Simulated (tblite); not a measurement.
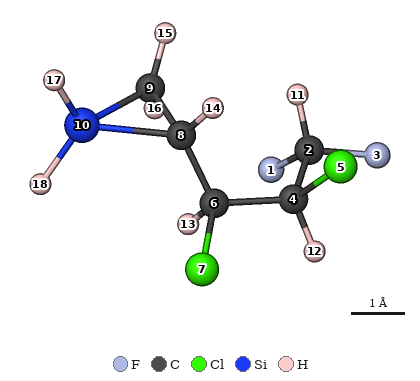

**Figure 1.** The input geometry (ball-and-stick view, seen at a tilt; atoms are numbered from 1 in the order of the input).

# Frequency calculation, with input and output: C$_{5}$H$_{8}$Cl$_{2}$F$_{2}$Si

The run: frequency calculation of C$_{5}$H$_{8}$Cl$_{2}$F$_{2}$Si. Method and program: GFN2-xTB harmonic vibrations, gas phase (tblite 0.8.0).

It belongs to a series of runs on one base structure; here: H on C replaced by CHF2.

Input file:
```
{"job": {"kind": "ir", "xc": "GFN2-xTB", "basis": "xTB"}, "charge": 0, "multiplicity": 1}
F      1.679738     1.163698    -1.469470
C      1.888368     0.997692    -0.139412
F      3.168985     1.356584     0.080688
C      1.664231    -0.462428     0.249554
Cl     1.843669    -0.574107     2.018432
C      0.289288    -0.956805    -0.204012
Cl     0.219993    -2.721525     0.149524
C     -0.870535    -0.257385     0.432909
C     -1.436925     0.975492    -0.296437
Si    -2.629248    -0.480362    -0.239902
H      1.233657     1.696103     0.400188
H      2.458076    -1.071802    -0.193914
H      0.239037    -0.877083    -1.293689
H     -0.735804    -0.135492     1.501761
H     -1.595927     1.848152     0.321527
H     -0.949597     1.235292    -1.226200
H     -3.700711    -0.458278     0.735107
H     -2.775054    -1.271429    -1.444976
```

The first line tells a small driver script what to run in tblite; the rest is the geometry in Å.

Launch command:
```bash
OMP_NUM_THREADS=1 python <driver script> task.json out
```

Output:
```
mode    cm-1     km/mol
  1      53.9      0.58
  2      58.7      0.42
  3      72.0      2.10
  4     106.8      0.50
  5     124.7      2.32
  6     157.4      0.93
  7     175.6      7.38
  8     244.5      1.65
  9     278.0      2.69
 10     356.3      6.62
 11     361.6      6.66
 12     416.1      6.89
 13     432.3      6.29
 14     477.0     47.35
 15     506.2     10.63
 16     541.5    157.66
 17     564.6     12.91
 18     695.8     15.16
 19     717.6    111.12
 20     721.9     48.20
 21     742.1     42.28
 22     776.3     15.70
 23     791.2     32.28
 24     900.8     10.68
 25     966.9     13.68
 26    1008.9     51.88
 27    1036.4     53.48
 28    1046.9    103.28
 29    1058.7      5.17
 30    1089.3     99.35
 31    1098.9     13.71
 32    1146.0     15.46
 33    1170.3     24.86
 34    1200.9      8.17
 35    1206.9      6.46
 36    1235.2      6.12
 37    1255.9      5.75
 38    1292.4     33.40
 39    1329.0     27.02
 40    1436.3      1.39
 41    2386.3     86.31
 42    2396.9    381.75
 43    2920.1     13.78
 44    2938.3      3.14
 45    2945.3      5.58
 46    3034.2     15.55
 47    3061.7      7.02
 48    3074.4     22.64
```

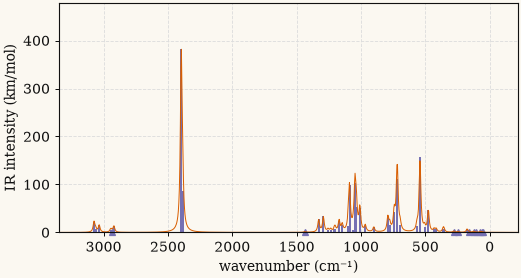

**Figure 2.** Harmonic infrared spectrum, unscaled: sticks (degenerate modes added up, dark ones marked on the axis) with a Lorentzian envelope of 16 cm⁻¹ full width, scaled to the tallest stick. 48 modes from 54 to 3074 cm⁻¹, none imaginary. The strongest line is at 2397 cm⁻¹ (382 km/mol).

Key numbers:

| quantity | value |
| --- | --- |
| outcome | converged |
| total energy | −953.4178 eV |
| zero-point energy | 73.7790 kcal/mol |
| hardware | 1 CPU thread, shared host |
| wall time | 1.8 s |
| peak memory | 0.18 GiB |

Hardware: one thread of Arm Neoverse N1. The machine was shared with other jobs.
